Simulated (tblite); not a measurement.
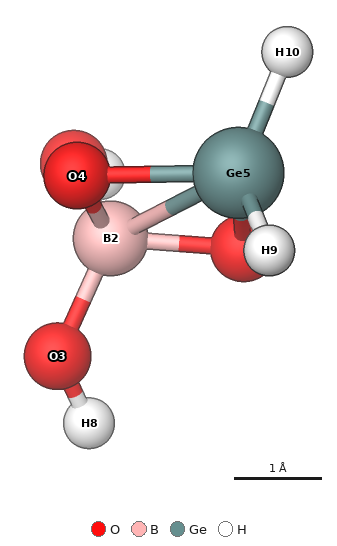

The starting structure (ball-and-stick view, seen at a tilt; atoms are numbered from 1 in the order of the input). Sticks mark near contacts.

# Geometry relaxation, with input and output: GeBH$_{4}$O$_{4}$ (charge −1) (part 1 of 2)

System: GeBH$_{4}$O$_{4}$, charge −1.
Method: GFN2-xTB geometry optimisation, gas phase (tblite 0.8.0).

**Input**
```
{"job": {"kind": "relax", "xc": "GFN2-xTB", "basis": "xTB"}, "charge": -1, "multiplicity": 1}
O      2.505334    -0.242665     1.934496
B      1.574413     0.317536     0.882589
O      2.195346     1.416331     0.094075
O      0.307826     0.815024     1.580376
Ge    -0.655080    -0.464850     0.547749
O      1.124070    -0.811377    -0.055529
H      3.293133    -0.805680     1.754052
H      2.695524     1.322974    -0.707508
H     -1.509736     0.144177    -0.489094
H     -1.179102    -1.585808     1.401420
```

The first line tells a small driver script what to run in tblite; the rest is the geometry in Å.

Launch command:
```bash
OMP_NUM_THREADS=1 python <driver script> task.json out
```

**What the program printed**
```
step      E/eV     max force
  0    -593.08183    4.759
  1    -593.57400    2.912
  2    -593.82621    1.453
  3    -593.88880    0.747
  4    -593.92771    0.685
  5    -594.02003    0.729
  6    -594.04044    0.616
  7    -594.07258    0.436
  8    -594.08710    0.455
  9    -594.10803    0.460
 10    -594.11649    0.237
 11    -594.12064    0.202
 12    -594.12395    0.201
 13    -594.12763    0.268
 14    -594.13056    0.184
 15    -594.13175    0.092
 16    -594.13243    0.085
 17    -594.13320    0.096
 18    -594.13399    0.100
 19    -594.13455    0.069
 20    -594.13493    0.069
 21    -594.13535    0.063
 22    -594.13606    0.097
 23    -594.13711    0.126
 24    -594.13845    0.139
 25    -594.14013    0.131
 26    -594.14252    0.162
 27    -594.14649    0.253
 28    -594.15265    0.390
 29    -594.11820    1.667
 30    -594.16514    0.240
 31    -594.17118    0.166
 32    -594.15643    1.162
 33    -594.17900    0.165
 34    -594.18223    0.127
 35    -594.17432    0.967
 36    -594.18664    0.161
 37    -594.18892    0.201
 38    -594.18253    1.146
 39    -594.19577    0.191
 40    -594.19929    0.216
 41    -594.18294    1.554
 42    -594.20794    0.149
 43    -594.21226    0.181
 44    -594.17749    1.916
 45    -594.21838    0.143
 46    -594.22219    0.169
 47    -594.19558    1.772
 48    -594.22796    0.149
 49    -594.23148    0.185
 50    -594.20871    1.657
 51    -594.23682    0.167
 52    -594.23981    0.199
 53    -594.23654    1.112
 54    -594.24599    0.198
 55    -594.24842    0.217
 56    -594.25216    0.646
 57    -594.25581    0.190
 58    -594.25816    0.089
 59    -594.26176    0.119
 60    -594.26337    0.137
 61    -594.26529    0.138
 62    -594.26661    0.132
 63    -594.26796    0.242
 64    -594.26884    0.127
 65    -594.26967    0.058
 66    -594.26990    0.047
 67    -594.27009    0.044
 68    -594.27042    0.049
 69    -594.27062    0.048
 70    -594.27077    0.040
 71    -594.27091    0.038
 72    -594.27106    0.035
 73    -594.27116    0.031
 74    -594.27122    0.018
 75    -594.27125    0.016
 76    -594.27129    0.016
 77    -594.27132    0.017
 78    -594.27137    0.022
 79    -594.27142    0.021
 80    -594.27148    0.016
 81    -594.27152    0.013
 82    -594.27155    0.014
 83    -594.27159    0.019
 84    -594.27164    0.022
 85    -594.27174    0.025
 86    -594.27187    0.031
 87    -594.27201    0.033
 88    -594.27212    0.034
 89    -594.27222    0.032
 90    -594.27231    0.027
 91    -594.27239    0.017
 92    -594.27243    0.012
 93    -594.27244    0.009
 94    -594.27244    0.008
 95    -594.27246    0.012
 96    -594.27248    0.018
 97    -594.27252    0.022
 98    -594.27257    0.024
 99    -594.27264    0.027
100    -594.27277    0.035
101    -594.27299    0.049
102    -594.27333    0.079
103    -594.25927    1.070
104    -594.27386    0.095
105    -594.27413    0.071
106    -594.27426    0.328
107    -594.27508    0.026
108    -594.27537    0.033
109    -594.27543    0.228
110    -594.27576    0.069
111    -594.27590    0.062
112    -594.27631    0.102
113    -594.27644    0.026
114    -594.27653    0.023
115    -594.27660    0.021
116    -594.27665    0.020
117    -594.27669    0.014
118    -594.27672    0.012
119    -594.27673    0.011
120    -594.27674    0.009
121    -594.27675    0.010
122    -594.27677    0.010
123    -594.27677    0.008
124    -594.27678    0.006
```

**Trajectory as extended XYZ (Å, eV, eV/Å), 26 frames, from step=0 to step=124**
```
10
Properties=species:S:1:pos:R:3:forces:R:3 step=0 energy=-593.08183
O     2.5053   -0.2427    1.9345    0.0360  -0.0120   0.0870
B     1.5744    0.3175    0.8826    1.4280  -0.2290  -0.1590
O     2.1953    1.4163    0.0941   -0.6560   0.5100   1.0950
O     0.3078    0.8150    1.5804   -0.7120  -1.7280  -1.6100
Ge   -0.6551   -0.4648    0.5477    4.4770   1.2120   1.0660
O     1.1241   -0.8114   -0.0555   -2.3880   0.3870   0.6260
H     3.2931   -0.8057    1.7541   -1.2280   0.8570  -0.6230
H     2.6955    1.3230   -0.7075   -0.0380  -0.9310  -0.0370
H    -1.5097    0.1442   -0.4891   -0.5730   0.1010  -0.4120
H    -1.1791   -1.5858    1.4014   -0.3470  -0.1670  -0.0350
10
Properties=species:S:1:pos:R:3:forces:R:3 step=5 energy=-594.02003
O     2.4555   -0.2042    1.9375    0.1960  -0.1650   0.2160
B     1.6484    0.3216    0.8900   -0.6830   0.1920   0.1640
O     2.1777    1.4381    0.1640    0.2870   0.0600  -0.2160
O     0.3303    0.7691    1.5315   -0.2490  -0.1680  -0.1220
Ge   -0.4828   -0.4181    0.5846    0.5640   0.0390  -0.1270
O     1.0782   -0.8251   -0.0738   -0.1090   0.2680   0.1990
H     3.1936   -0.7334    1.6438    0.0150   0.0320  -0.2890
H     2.6443    1.1998   -0.6372   -0.0870  -0.2580   0.1140
H    -1.5056    0.1101   -0.4566    0.0580  -0.0470   0.0970
H    -1.1879   -1.5523    1.3589    0.0090   0.0470  -0.0360
10
Properties=species:S:1:pos:R:3:forces:R:3 step=10 energy=-594.11649
O     2.4532   -0.2149    1.9547   -0.0990   0.0710  -0.0250
B     1.6016    0.3832    0.9554    0.2370  -0.0040  -0.0040
O     2.2127    1.4421    0.1798   -0.0200  -0.0320   0.1260
O     0.2882    0.7780    1.5369    0.0020   0.0310   0.0070
Ge   -0.4347   -0.4381    0.5555   -0.1100   0.0640   0.0910
O     1.1128   -0.7848   -0.0681    0.0120   0.0430   0.0060
H     3.1580   -0.6926    1.5217    0.0320   0.0410  -0.0920
H     2.6142    1.0702   -0.6026   -0.0270  -0.1250   0.0100
H    -1.4794    0.0872   -0.4215   -0.0690   0.0890  -0.2050
H    -1.1750   -1.5247    1.3309    0.0410  -0.1770   0.0850
10
Properties=species:S:1:pos:R:3:forces:R:3 step=15 energy=-594.13175
O     2.4544   -0.2162    1.9554    0.0000  -0.0140  -0.0150
B     1.6063    0.3904    0.9655   -0.0480  -0.0360   0.0040
O     2.2314    1.4372    0.1924    0.0340  -0.0330   0.0060
O     0.2842    0.7885    1.5417   -0.0120   0.0170   0.0190
Ge   -0.4463   -0.4283    0.5621   -0.0290   0.0170  -0.0080
O     1.1120   -0.7641   -0.0607   -0.0790   0.0120   0.0080
H     3.1549   -0.6706    1.4888    0.0320   0.0330   0.0250
H     2.5987    1.0260   -0.5882   -0.0140   0.0010  -0.0160
H    -1.4845    0.0997   -0.4563    0.0500  -0.0330   0.0310
H    -1.1592   -1.5568    1.3419    0.0660   0.0350  -0.0530
10
Properties=species:S:1:pos:R:3:forces:R:3 step=20 energy=-594.13493
O     2.4504   -0.2228    1.9542   -0.0280  -0.0570   0.0250
B     1.6009    0.3833    0.9657   -0.0070  -0.0030  -0.0040
O     2.2420    1.4260    0.1981    0.0070   0.0020  -0.0130
O     0.2797    0.7943    1.5469    0.0180   0.0070   0.0020
Ge   -0.4565   -0.4174    0.5667    0.0360   0.0030   0.0000
O     1.0953   -0.7574   -0.0594    0.0420   0.0050  -0.0190
H     3.1661   -0.6557    1.4899    0.0170   0.0420   0.0220
H     2.5911    1.0173   -0.5920   -0.0250  -0.0040  -0.0190
H    -1.4775    0.0968   -0.4604   -0.0390   0.0130   0.0010
H    -1.1398   -1.5587    1.3328   -0.0220  -0.0080   0.0070
10
Properties=species:S:1:pos:R:3:forces:R:3 step=25 energy=-594.14013
O     2.4166   -0.2740    1.9616    0.0720   0.0560  -0.0700
B     1.6024    0.3661    0.9634    0.0200   0.0170   0.0200
O     2.2661    1.4021    0.2039    0.1180  -0.0210   0.0520
O     0.2857    0.8056    1.5523    0.0150  -0.0700  -0.0890
Ge   -0.4551   -0.4002    0.5704   -0.0580  -0.0740  -0.0770
O     1.0911   -0.7429   -0.0736   -0.0660   0.0120  -0.0170
H     3.2035   -0.5968    1.5212   -0.0150   0.0340   0.0640
H     2.5568    1.0071   -0.6177   -0.0700   0.0080   0.0340
H    -1.4925    0.1010   -0.4588    0.0140   0.0210   0.0540
H    -1.1229   -1.5622    1.3200   -0.0300   0.0150   0.0270
10
Properties=species:S:1:pos:R:3:forces:R:3 step=30 energy=-594.16514
O     2.3820   -0.3553    1.9525   -0.0740   0.0630   0.0780
B     1.6179    0.3302    0.9514    0.1400   0.0210  -0.0820
O     2.3594    1.3484    0.2296    0.0790  -0.1340   0.1330
O     0.3124    0.7941    1.5201   -0.2400  -0.0100  -0.0010
Ge   -0.4680   -0.4041    0.5453    0.0640   0.0660   0.1760
O     1.0661   -0.7242   -0.1230    0.0580  -0.1180  -0.1670
H     3.2763   -0.4723    1.6415    0.0970   0.0340  -0.0740
H     2.4617    1.0235   -0.6629   -0.0730   0.0280  -0.0220
H    -1.5323    0.1256   -0.4268   -0.0350   0.0370  -0.0370
H    -1.1236   -1.5602    1.3151   -0.0150   0.0120  -0.0040
10
Properties=species:S:1:pos:R:3:forces:R:3 step=35 energy=-594.17432
O     2.3710   -0.4150    1.9432    0.7340  -0.0400  -0.1280
B     1.6515    0.2823    0.9239   -0.0640  -0.0620   0.0800
O     2.4723    1.2582    0.2579   -0.1720  -0.3010  -0.9030
O     0.3199    0.7815    1.4810    0.1460   0.0730   0.0130
Ge   -0.4728   -0.4076    0.5338    0.0240   0.0160  -0.0990
O     1.0445   -0.7295   -0.1964    0.0360   0.0490   0.2240
H     3.3287   -0.3421    1.7700   -0.8630  -0.0160   0.0830
H     2.3488    1.0741   -0.6907    0.0810   0.3240   0.7580
H    -1.5771    0.1578   -0.3937    0.0530  -0.0350  -0.0060
H    -1.1351   -1.5540    1.3136    0.0250  -0.0060  -0.0220
10
Properties=species:S:1:pos:R:3:forces:R:3 step=40 energy=-594.19929
O     2.3743   -0.4133    1.9477    0.0760  -0.0670  -0.0320
B     1.6474    0.2755    0.9260    0.0260   0.0000   0.0210
O     2.4658    1.2477    0.2494    0.0120  -0.0850  -0.1980
O     0.3242    0.7893    1.4853    0.0430   0.0020  -0.0330
Ge   -0.4706   -0.4019    0.5356   -0.0150   0.0160   0.0020
O     1.0485   -0.7326   -0.1799    0.0210  -0.0190   0.1350
H     3.3122   -0.3466    1.7562   -0.1660   0.0190  -0.0050
H     2.3508    1.0880   -0.6889   -0.0560   0.1330   0.1460
H    -1.5700    0.1540   -0.3994    0.0430  -0.0150  -0.0190
H    -1.1308   -1.5544    1.3105    0.0170   0.0150  -0.0180
10
Properties=species:S:1:pos:R:3:forces:R:3 step=45 energy=-594.21838
O     2.3717   -0.4424    1.9491   -0.0030  -0.0510  -0.0510
B     1.6614    0.2384    0.9117    0.0170   0.0420  -0.0250
O     2.5064    1.1872    0.2382    0.0610   0.0020  -0.0470
O     0.3409    0.7964    1.4688   -0.0130   0.0200  -0.0390
Ge   -0.4732   -0.3926    0.5369   -0.0050  -0.0120   0.0260
O     1.0450   -0.7508   -0.1709   -0.0060  -0.0700   0.0580
H     3.3046   -0.2982    1.7968    0.0040  -0.0110   0.0170
H     2.2981    1.1554   -0.6947   -0.0960   0.0630   0.0850
H    -1.5735    0.1617   -0.3978    0.0500  -0.0080  -0.0340
H    -1.1297   -1.5496    1.3045   -0.0100   0.0260   0.0100
10
Properties=species:S:1:pos:R:3:forces:R:3 step=50 energy=-594.20871
O     2.3695   -0.4977    1.9348    0.5320   0.1090  -0.0700
B     1.7015    0.1690    0.8647   -0.0820  -0.0270   0.0490
O     2.5921    1.0749    0.1973   -0.8200   0.3830  -1.3870
O     0.3789    0.8133    1.4079    0.0260   0.0790  -0.0320
Ge   -0.4742   -0.3908    0.5422    0.0850   0.0020  -0.0480
O     1.0392   -0.8312   -0.1430   -0.0370   0.0220  -0.0630
H     3.2936   -0.2205    1.8976   -0.3930  -0.1510   0.0530
H     2.1714    1.3353   -0.6677    0.6640  -0.4020   1.4640
H    -1.5648    0.1785   -0.4012    0.0720  -0.0400  -0.0520
H    -1.1555   -1.5252    1.3102   -0.0470   0.0260   0.0850
10
Properties=species:S:1:pos:R:3:forces:R:3 step=55 energy=-594.24842
O     2.3732   -0.4857    1.9327    0.0870  -0.0110  -0.0070
B     1.6928    0.1854    0.8733   -0.0230  -0.0180   0.0270
O     2.5687    1.1012    0.2009   -0.1230  -0.0090  -0.1670
O     0.3727    0.8157    1.4121    0.0110   0.0240  -0.0180
Ge   -0.4707   -0.3946    0.5413    0.0220   0.0020  -0.0200
O     1.0410   -0.8254   -0.1441   -0.0120   0.0250  -0.0500
H     3.2965   -0.2442    1.8740   -0.0060  -0.0130   0.0110
H     2.1903    1.3064   -0.6566    0.0210  -0.0060   0.2160
H    -1.5549    0.1715   -0.4083    0.0490  -0.0350  -0.0510
H    -1.1579   -1.5245    1.3172   -0.0250   0.0420   0.0590
```

Time and hardware: the GFN2-xTB geometry optimisation behind this (10 atoms in its input) took 0.88 s of wall time on one thread of Arm Neoverse V2. The host was shared with other jobs.
